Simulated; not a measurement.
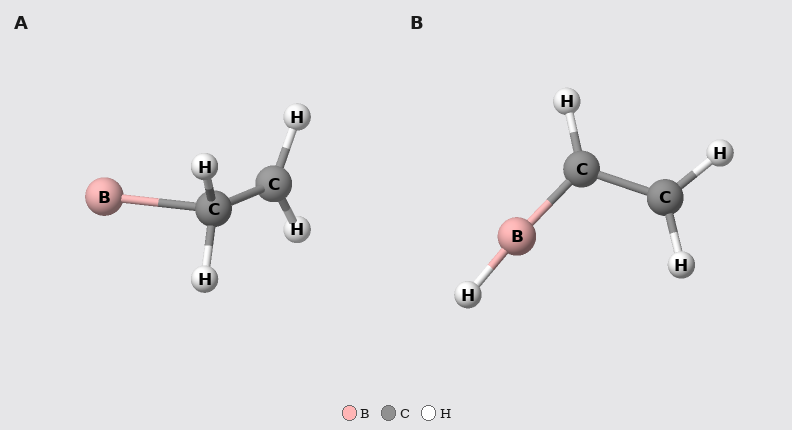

2 stationary structures of one formula. The species has charge +1 and is a spin singlet. Geometries: PBE0-D4/def2-TZVP. Electronic energies: RHF-CCSD(T) (frozen core)/def2-TZVPP, without zero-point energy. No frequency run is at hand to confirm each as a minimum. Each is one conformer, not always the lowest.

**Which structure is the most stable?**

B is lowest (Cs); A lies 56.1 kcal/mol above it (Cs).

Give E(B) − E(A) in kcal/mol at these levels too: ωB97M-V/def2-TZVPP; PBE0-D4/def2-TZVP; RHF-CCSD(T) (frozen core)/def2-TZVPP; PBE-D4/def2-TZVPP; PBE0-D4/def2-TZVPP; B3LYP-D4/def2-TZVPP; r2SCAN-D4/def2-TZVPP.

```
                               level  E(B) − E(A) (kcal/mol)
                  ωB97M-V/def2-TZVPP                   −61.7
                   PBE0-D4/def2-TZVP                   −61.6
RHF-CCSD(T) (frozen core)/def2-TZVPP                   −56.1
                   PBE-D4/def2-TZVPP                   −58.2
                  PBE0-D4/def2-TZVPP                   −61.5
                 B3LYP-D4/def2-TZVPP                   −63.1
                r2SCAN-D4/def2-TZVPP                   −61.2
```

Cost: 14 timed runs behind this (inputs of 7 atoms) took 1.1 to 15 s of wall time each (median 2.5 s), on 2 threads of Arm Neoverse V1. Of these: PBE-D4/def2-TZVPP (2 runs), 1.1 s each; PBE0-D4/def2-TZVP relaxation, 15 s. The times give a sense of scale, and aren't a controlled comparison. The hosts were shared, and the program was a development build.
